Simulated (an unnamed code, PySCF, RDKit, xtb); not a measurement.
# Which structure has the formula SnSiNH6F?, part 2 of 2

Given the formula SnSiNH6F and nothing else, which arrangement of the atoms is the most stable in the gas at 298.15 K, and what are its properties?

xtb, the unnamed code and PySCF; isolated molecules. Earlier steps stand in the parts before.

## Step 11: c677a at CCSD(T)/def2-SVP

File input.yaml:

```yaml
crystal:
  periodic: [false, false, false]
  atoms:
    - {symbol: F, position_ang: [0.025518, 1.748622, -3.508251]}
    - {symbol: "N", position_ang: [0.338857, -0.894768, -2.886513]}
    - {symbol: Si, position_ang: [-0.261414, 0.682375, -2.307298]}
    - {symbol: Sn, position_ang: [-0.052636, -2.403189, -1.047631]}
    - {symbol: H, position_ang: [-1.729421, 0.594681, -2.168501]}
    - {symbol: H, position_ang: [0.548643, 1.111143, -1.151601]}
    - {symbol: H, position_ang: [-0.130228, -1.231897, -3.727341]}
    - {symbol: H, position_ang: [1.343280, -0.908750, -3.066982]}
    - {symbol: H, position_ang: [-0.831285, -0.911469, -0.398379]}
    - {symbol: H, position_ang: [1.534153, -1.824927, -0.468059]}
basis:
  gaussian:
    orbitals: def2-SVP
correlation:
  method: ccsd_t
  frozen_orbitals: {H: 0, F: 1, Si: 5, Sn: 4, "N": 1}
magnetization:
  spin_polarized: false
```

On the command line:

```bash
$ dft run input.yaml --threads 2 --pin off --max-ram 4350MiB --events-out events.jsonl --progress --plain --runs-dir runs
```

The program printed, shortened:

```text
Warning: RAYON_NUM_THREADS=2 ignored (pool sized by the plan → 2); use --threads N
Functional definition: HF
  name "HF"
[...]
1086 factors; integrals over basis functions are off by at most 1.2e-3 eV
[...]
mean field -17946.14717858 eV, -659.5087444773 hartree, gradient 7.5e-6 eV, S^2 0.000000; 0 other end points of the search recorded, 0 dependent functions left out
11 core orbitals not correlated: weight in the atoms' cores, before any rotation towards them, 1.000 or more for the frozen orbitals, at most 0.000 for the correlated occupied ones
reference -17946.14717858 eV, -659.5087444773 hartree; 18, 18 occupied and 73, 73 virtual orbitals, 1086 factors
second order -15.59014897 eV of doubles, -0.00000000 eV of singles
cycle   1  -16.33445169 eV  change   -7.4e-1 eV  update   1.0e-1
[...]
cycle   9  -16.91838408 eV  change   -2.9e-5 eV  update   4.1e-5
perturbative correction -0.38549732 eV, -0.0141667653 hartree
Total energy: -17963.45105998 eV, -660.1446503898 hartree
```

Run time: 7.5 s. Hardware: 2 threads of Intel Xeon Platinum 8375C at 2.90GHz (Ice Lake), shared host.

## Step 12: The ranking

Energies in kcal/mol from c607a; G adds the thermal terms to the CCSD(T)/def2-SVP + MP2/def2-TZVPP - MP2/def2-SVP energy.

```tsv
label	SMILES	spin	PBE0-D3(BJ)/def2-SVP	HF/def2-SVP	MP2/def2-SVP	CCSD(T)/def2-SVP + MP2/def2-TZVPP - MP2/def2-SVP	G	share at equilibrium	T1
c607a	N[Si@H](F)[SnH3]	singlet	0.0	0.0	0.0	0.0	0.0	99.5 %	0.011
c677a	[F][SiH2][NH2][SnH2] ‡	singlet	1.7	2.1	0.9	1.2	3.1	0.5 %	0.011
c677b	[F][SiH2][NH2][SnH2] ‡	singlet	6.1	3.9	4.2	4.7	5.7	< 0.1 %	0.011
c222	[NH3][SnH][SiH2][F] ‡	singlet	2.1	6.5	4.9	7.9	11.9	< 0.1 %	0.011
```

‡ marks the bonded skeleton alone, with all bonds drawn single: no Lewis structure was assigned that passes a check against the bond lengths.

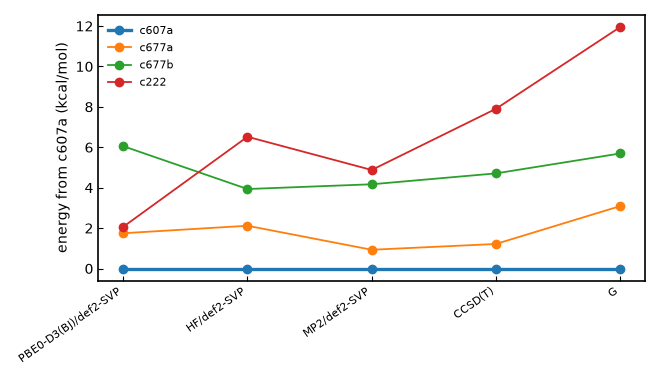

The finalists at each level, measured from c607a.

Lowest found: c607a, `N[Si@H](F)[SnH3]`, a singlet of point group C1. Bond lengths: F1–Si3 1.639 Å, N2–Si3 1.712 Å, Si3–Sn4 2.560 Å, N2–H5 1.014 Å, N2–H6 1.013 Å, Si3–H7 1.489 Å, Sn4–H8 1.717 Å, Sn4–H9 1.715 Å, Sn4–H10 1.712 Å. Some angles: F1–Si3–N2 113.9°, F1–Si3–Sn4 106.6°, N2–Si3–Sn4 108.2°, F1–Si3–H7 105.7°, N2–Si3–H7 107.3°, Sn4–Si3–H7 115.4°, Si3–N2–H5 121.2°, Si3–N2–H6 121.5°, Si3–Sn4–H8 109.3°, Si3–Sn4–H9 110.9°.

```xyz
10

F     1.9532   -1.8962   -0.5354
N    -0.5937   -1.9788   -1.7174
Si    0.7205   -1.0254   -1.1738
Sn   -0.1253    0.5161    0.6865
H    -0.5493   -2.4840   -2.5959
H    -1.2285   -2.4252   -1.0655
H     1.2896   -0.3365   -2.3652
H    -1.1324   -0.3786    1.7519
H    -1.0635    1.7969    0.0389
H     1.1523    1.1934    1.6038
```

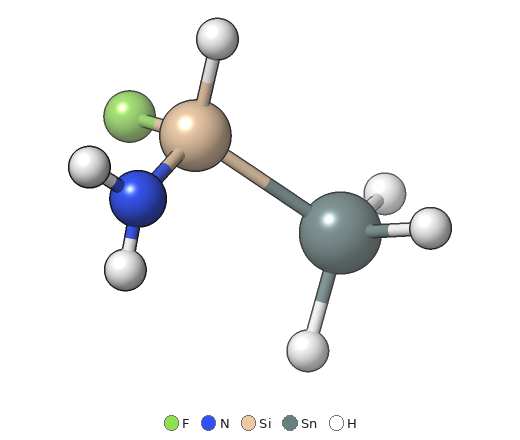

The lowest structure found, seen from a chosen angle (fluorine green, nitrogen blue, silicon light orange, tin teal, hydrogen white).

## Step 13: Density, orbitals and dipole (PBE0/def2-TZVPD)

File input.yaml:

```yaml
crystal:
  periodic: [false, false, false]
  atoms:
    - {symbol: F, position_ang: [1.953209, -1.896229, -0.535365]}
    - {symbol: N, position_ang: [-0.593716, -1.978845, -1.717420]}
    - {symbol: Si, position_ang: [0.720532, -1.025353, -1.173848]}
    - {symbol: Sn, position_ang: [-0.125317, 0.516057, 0.686548]}
    - {symbol: H, position_ang: [-0.549318, -2.484003, -2.595947]}
    - {symbol: H, position_ang: [-1.228525, -2.425162, -1.065529]}
    - {symbol: H, position_ang: [1.289577, -0.336515, -2.365217]}
    - {symbol: H, position_ang: [-1.132406, -0.378621, 1.751859]}
    - {symbol: H, position_ang: [-1.063508, 1.796855, 0.038940]}
    - {symbol: H, position_ang: [1.152322, 1.193403, 1.603786]}
basis:
  gaussian: {orbitals: def2-TZVPD}
hamiltonian: {xc: {name: PBE0}}
output: {forces: true, orbitals: {seedname: orbitals}}
```

On the command line:

```bash
$ dft run input.yaml --threads 2 --pin off --max-ram 4350MiB --events-out events.jsonl --progress --plain --runs-dir runs
```

The program printed, shortened:

```text
Warning: RAYON_NUM_THREADS=2 ignored (pool sized by the plan → 2); use --threads N
Functional definition: PBE0
  name "PBE0"
[...]
1466 factors; their error is unknown
[...]
mean field -18010.60680064 eV, -661.8775918957 hartree, gradient 2.0e-5 eV, S^2 0.000000; 0 other end points of the search recorded, 0 dependent functions left out
[...]
reference -18010.60685320 eV, -661.8775938274 hartree; 29, 29 occupied and 201, 201 virtual orbitals, 1466 factors
[...]
Atom 5 at    -1.228525    -2.425162    -1.065529 Å, force     0.171764     0.126849    -0.184338 eV/Å
Atom 6 at     1.289577    -0.336515    -2.365217 Å, force    -0.034944    -0.093110     0.089028 eV/Å
Atom 7 at    -1.132406    -0.378621     1.751859 Å, force     0.050948     0.052653    -0.051232 eV/Å
Atom 8 at    -1.063508     1.796855     0.038940 Å, force     0.055515    -0.064696     0.035029 eV/Å
Atom 9 at     1.152322     1.193403     1.603786 Å, force    -0.068715    -0.032419    -0.048933 eV/Å
Dipole moment:    -0.305587    -0.130697    -0.227068 e Å
```

Wall time 6.6 s (2 threads of Intel Xeon Platinum 8375C at 2.90GHz (Ice Lake), shared host); peak memory 0.69 GiB.

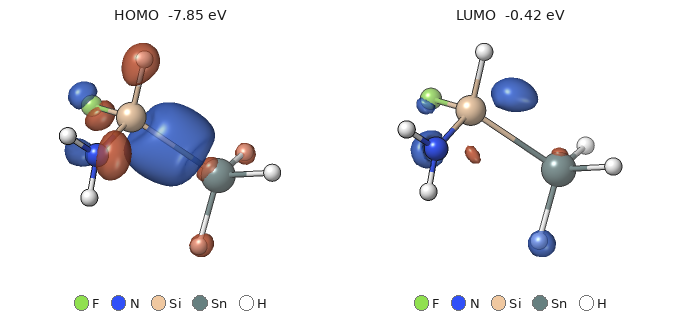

Frontier orbitals of this run, surfaces at ±0.2 Å^-3/2.

## Step 14: Frequencies after a tight-binding relaxation (GFN2-xTB)

File start.xyz:

```xyz
10
c607a
F      1.953209    -1.896229    -0.535365
N     -0.593716    -1.978845    -1.717420
Si     0.720532    -1.025353    -1.173848
Sn    -0.125317     0.516057     0.686548
H     -0.549318    -2.484003    -2.595947
H     -1.228525    -2.425162    -1.065529
H      1.289577    -0.336515    -2.365217
H     -1.132406    -0.378621     1.751859
H     -1.063508     1.796855     0.038940
H      1.152322     1.193403     1.603786
```

On the command line:

```bash
$ xtb start.xyz --gfn 2 --ohess tight
```

The program printed, shortened:

```text
[...]
         ::                     SUMMARY                     ::
         :::::::::::::::::::::::::::::::::::::::::::::::::::::
         :: total energy             -14.612316999755 Eh    ::
         :: gradient norm              0.000228877986 Eh/a0 ::
         :: HOMO-LUMO gap              5.148511770646 eV    ::
         ::.................................................::
         :: SCC energy               -14.708376882115 Eh    ::
         :: -> isotropic ES            0.035690385041 Eh    ::
         :: -> anisotropic ES          0.001882194866 Eh    ::
         :: -> anisotropic XC          0.000347471934 Eh    ::
         :: -> dispersion             -0.005786204250 Eh    ::
         :: repulsion energy           0.096059882360 Eh    ::
         :: add. restraining           0.000000000000 Eh    ::
         :: total charge               0.000000000000 e     ::
         :::::::::::::::::::::::::::::::::::::::::::::::::::::
[...]
          | TOTAL ENERGY              -14.612316999757 Eh   |
          | TOTAL ENTHALPY            -14.547676680480 Eh   |
          | TOTAL FREE ENERGY         -14.590511757886 Eh   |
          | GRADIENT NORM               0.000228900684 Eh/α |
[...]
```

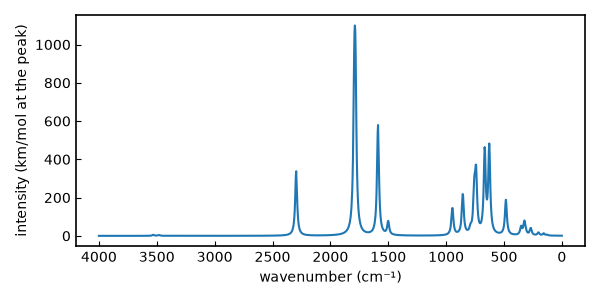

Harmonic infrared spectrum, unscaled, lines broadened by 10 cm⁻¹.

## Step 15: Electronic excitations (TD-CAM-B3LYP/def2-SVPD)

An in-house driver calls PySCF's response routines at TD-CAM-B3LYP/def2-SVPD; it has no typed input.

The program printed:

```text
coarse grid: 39696 points
cycle   1  E = -660.4928698200  dE = -2.198e+01  |g| = 2.420e+00  |ddm| = 8.364e+00
cycle   2  E = -660.8638765056  dE = -3.710e-01  |g| = 2.363e+00  |ddm| = 7.537e+00
cycle   3  E = -661.8007886427  dE = -9.369e-01  |g| = 1.051e-01  |ddm| = 2.613e+00
cycle   4  E = -661.8020148848  dE = -1.226e-03  |g| = 1.078e-01  |ddm| = 2.404e-01
cycle   5  E = -661.8039801584  dE = -1.965e-03  |g| = 1.951e-02  |ddm| = 1.009e-01
cycle   6  E = -661.8040678413  dE = -8.768e-05  |g| = 2.329e-03  |ddm| = 3.060e-02
cycle   7  E = -661.8040704946  dE = -2.653e-06  |g| = 8.203e-04  |ddm| = 7.582e-03
final grid: 80800 points
cycle   8  E = -661.8040463646  dE = -1.836e-07  |g| = 5.949e-04  |ddm| = 3.075e-03
cycle   9  E = -661.8040463953  dE = -3.070e-08  |g| = 5.296e-04  |ddm| = 1.611e-03
cycle  10  E = -661.8040464587  dE = -6.333e-08  |g| = 8.667e-05  |ddm| = 6.602e-04
cycle  11  E = -661.8040464604  dE = -1.758e-09  |g| = 1.063e-05  |ddm| = 1.029e-04
cycle  12  E = -661.8040464605  dE = -7.208e-11  |g| = 6.424e-06  |ddm| = 4.942e-05
converged SCF energy = -661.8040464605

Static polarisability (au): isotropic 79.173, principal 70.116 74.578 92.823

Singlet excitations
state   eV       nm        f      main configurations
  1   6.6458    186.6   0.04642   H->L 0.79, H->L+1 0.10
  2   6.8663    180.6   0.01298   H->L+2 0.67, H-1->L 0.24
  3   7.0356    176.2   0.05868   H-1->L 0.46, H->L+2 0.22, H->L+1 0.09
  4   7.1342    173.8   0.12253   H->L+1 0.68, H->L 0.15, H-1->L 0.09
  5   7.6669    161.7   0.30135   H->L+3 0.74
  6   7.7986    159.0   0.05760   H-1->L+2 0.36, H-1->L+1 0.35
  7   7.9485    156.0   0.04094   H-1->L+2 0.27, H-3->L+1 0.24, H-2->L 0.09
  8   7.9883    155.2   0.04608   H-1->L+1 0.31, H-3->L 0.20, H-1->L+3 0.12

Triplet excitations (Tamm-Dancoff, eV): 5.8399 6.1794 6.3152
```

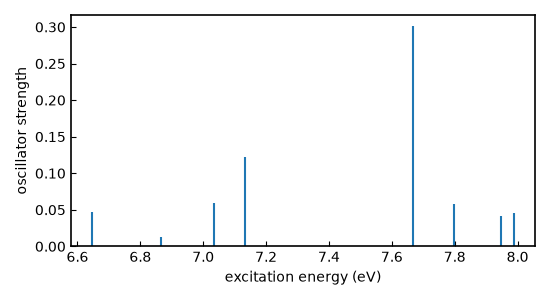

Vertical excitations as sticks.

The roots found:

```tsv
excited state	energy (eV)	strength
1	6.646	0.0464
2	6.866	0.0130
3	7.036	0.0587
4	7.134	0.1225
5	7.667	0.3014
6	7.799	0.0576
7	7.949	0.0409
8	7.988	0.0461
```

## Step 16: The cation at the same geometry (PBE0/def2-TZVPD)

input.yaml: that of step 13 with these lines changed.

```diff
@@ -4,3 +4,3 @@
     - {symbol: F, position_ang: [1.953209, -1.896229, -0.535365]}
-    - {symbol: N, position_ang: [-0.593716, -1.978845, -1.717420]}
+    - {symbol: "N", position_ang: [-0.593716, -1.978845, -1.717420]}
     - {symbol: Si, position_ang: [0.720532, -1.025353, -1.173848]}
@@ -14,4 +14,9 @@
 basis:
-  gaussian: {orbitals: def2-TZVPD}
-hamiltonian: {xc: {name: PBE0}}
-output: {forces: true, orbitals: {seedname: orbitals}}
+  gaussian:
+    orbitals: def2-TZVPD
+hamiltonian:
+  xc: pbe0
+total_charge: 1
+magnetization:
+  spin_polarized: true
+  initial_magnetization: 1
```

On the command line:

```bash
$ dft run input.yaml --threads 2 --pin off --max-ram 4350MiB --events-out events.jsonl --progress --plain --runs-dir runs
```

The program printed, shortened:

```text
Warning: RAYON_NUM_THREADS=2 ignored (pool sized by the plan → 2); use --threads N
Functional definition: PBE0
  name "PBE0"
[...]
1466 factors; their error is unknown
[...]
mean field -18000.86329275 eV, -661.5195245853 hartree, gradient 9.8e-6 eV, S^2 0.755867; 6 other end points of the search recorded, 0 dependent functions left out
reference -18000.86334004 eV, -661.5195263230 hartree; 29, 28 occupied and 201, 202 virtual orbitals, 1466 factors
Total energy: -18000.86334004 eV, -661.5195263230 hartree
```

Run time: 16 s. Hardware: 2 threads of Intel Xeon Platinum 8375C at 2.90GHz (Ice Lake), shared host; peak memory 0.85 GiB.

Difference from the parent: 9.74 eV.

## Step 17: The anion at the same geometry (PBE0/def2-TZVPD)

input.yaml: that of step 16 with these lines changed.

```diff
@@ -4,3 +4,3 @@
     - {symbol: F, position_ang: [1.953209, -1.896229, -0.535365]}
-    - {symbol: "N", position_ang: [-0.593716, -1.978845, -1.717420]}
+    - {symbol: N, position_ang: [-0.593716, -1.978845, -1.717420]}
     - {symbol: Si, position_ang: [0.720532, -1.025353, -1.173848]}
@@ -16,5 +16,3 @@
     orbitals: def2-TZVPD
-hamiltonian:
-  xc: pbe0
-total_charge: 1
+total_charge: -1
 magnetization:
@@ -22 +20,5 @@
   initial_magnetization: 1
+hamiltonian:
+  xc: {name: PBE0}
+scf:
+  lower_state_search: "off"
```

On the command line:

```bash
$ dft run input.yaml --threads 2 --pin off --max-ram 4350MiB --events-out events.jsonl --progress --plain --runs-dir runs
```

The program printed, shortened:

```text
Warning: RAYON_NUM_THREADS=2 ignored (pool sized by the plan → 2); use --threads N
Functional definition: PBE0
  name "PBE0"
[...]
1466 factors; their error is unknown
[...]
mean field -18009.79015540 eV, -661.8475807368 hartree, gradient 7.7e-6 eV, S^2 0.751028; 0 other end points of the search recorded, 0 dependent functions left out
reference -18009.79020315 eV, -661.8475824914 hartree; 30, 29 occupied and 200, 201 virtual orbitals, 1466 factors
Total energy: -18009.79020315 eV, -661.8475824914 hartree
Checks for a lower state left out: stability, starts, cluster_reference, orbital_swaps, neighbouring_geometries, increment
```

It took 13 s on 2 threads of Intel Xeon Platinum 8375C at 2.90GHz (Ice Lake), shared host; peak memory 0.77 GiB.

Parent less the species with the added electron: -0.82 eV. The extra electron isn't bound at this geometry, so the number measures the basis, not the molecule.

## Step 18: The triplet at the same geometry (PBE0/def2-TZVPD)

input.yaml: that of step 17 with these lines changed.

```diff
@@ -4,3 +4,3 @@
     - {symbol: F, position_ang: [1.953209, -1.896229, -0.535365]}
-    - {symbol: N, position_ang: [-0.593716, -1.978845, -1.717420]}
+    - {symbol: "N", position_ang: [-0.593716, -1.978845, -1.717420]}
     - {symbol: Si, position_ang: [0.720532, -1.025353, -1.173848]}
@@ -14,11 +14,4 @@
 basis:
-  gaussian:
-    orbitals: def2-TZVPD
-total_charge: -1
-magnetization:
-  spin_polarized: true
-  initial_magnetization: 1
-hamiltonian:
-  xc: {name: PBE0}
-scf:
-  lower_state_search: "off"
+  gaussian: {orbitals: def2-TZVPD}
+magnetization: {spin_polarized: true, initial_magnetization: 2}
+hamiltonian: {xc: {name: PBE0}}
```

On the command line:

```bash
$ dft run input.yaml --threads 2 --pin off --max-ram 4350MiB --events-out events.jsonl --progress --plain --runs-dir runs
```

The program printed, shortened:

```text
Warning: RAYON_NUM_THREADS=2 ignored (pool sized by the plan → 2); use --threads N
Functional definition: PBE0
  name "PBE0"
[...]
1466 factors; their error is unknown
[...]
mean field -18005.08788607 eV, -661.6747755261 hartree, gradient 1.2e-5 eV, S^2 2.006220; 6 other end points of the search recorded, 0 dependent functions left out
reference -18005.08794842 eV, -661.6747778176 hartree; 30, 28 occupied and 200, 202 virtual orbitals, 1466 factors
Total energy: -18005.08794842 eV, -661.6747778176 hartree
```

It took 22 s on 2 threads of Intel Xeon Platinum 8375C at 2.90GHz (Ice Lake), shared host; peak memory 0.88 GiB.

It lies 5.52 eV above the singlet.

## Step 19: Outcome

This closing draws on all 2 parts.

| quantity | value |
| --- | --- |
| lowest structure found | N[Si@H](F)[SnH3], singlet, C1 |
| next finalist | [F][SiH2][NH2][SnH2] ‡, singlet, 3.1 kcal/mol higher in G |
| share at equilibrium, among the finalists | 99.5 % |
| funnel | 27 starts, 25 minima at GFN2-xTB, 15 screening runs, 6 relaxed, 4 ranked |
| harmonic wavenumbers, lowest and highest (PBE0-D3(BJ)/def2-SVP) | 65 and 3711 cm⁻¹ |
| rotational constants, same geometry | 0.1866, 0.04486, 0.03875 cm⁻¹ |
| dipole moment (PBE0/def2-TZVPD) | 1.93 D |
| HOMO energy (PBE0/def2-TZVPD) | -7.85 eV |
| LUMO energy (PBE0/def2-TZVPD) | -0.42 eV |
| HOMO–LUMO gap (PBE0/def2-TZVPD) | 7.43 eV |
| lowest excitation (TD-CAM-B3LYP/def2-SVPD) | 6.65 eV (f = 0.046) |
| strongest of the states computed, same level | 7.67 eV (f = 0.301) |
| lowest triplet excitation, same level, Tamm-Dancoff | 5.84 eV |
| vertical ionisation energy | 9.74 eV |
| vertical electron affinity | -0.82 eV (unbound: the value depends on the basis) |
| vertical triplet less singlet | +5.52 eV |

In words: `N[Si@H](F)[SnH3]` comes out lowest. Among the finalists first place is clear (3.1 kcal/mol); structures outside the list aren't covered. PBE0-D3(BJ)/def2-SVP, HF/def2-SVP and MP2/def2-SVP already put its bonding pattern lowest among the structures in one piece. Spin-orbit coupling, which matters for elements this heavy, is left out. One minimum inside the window was never screened. The search is not exhaustive (a finite list of starts, one conformer a finalist), so a lower isomer can't be ruled out. Patterns outside the rules of the enumeration were met only by chance. The lowest isomer need not be the one that is made and kept in a bottle, which depends on barriers.

‡ marks the bonded skeleton alone, with all bonds drawn single: no Lewis structure was assigned that passes a check against the bond lengths.
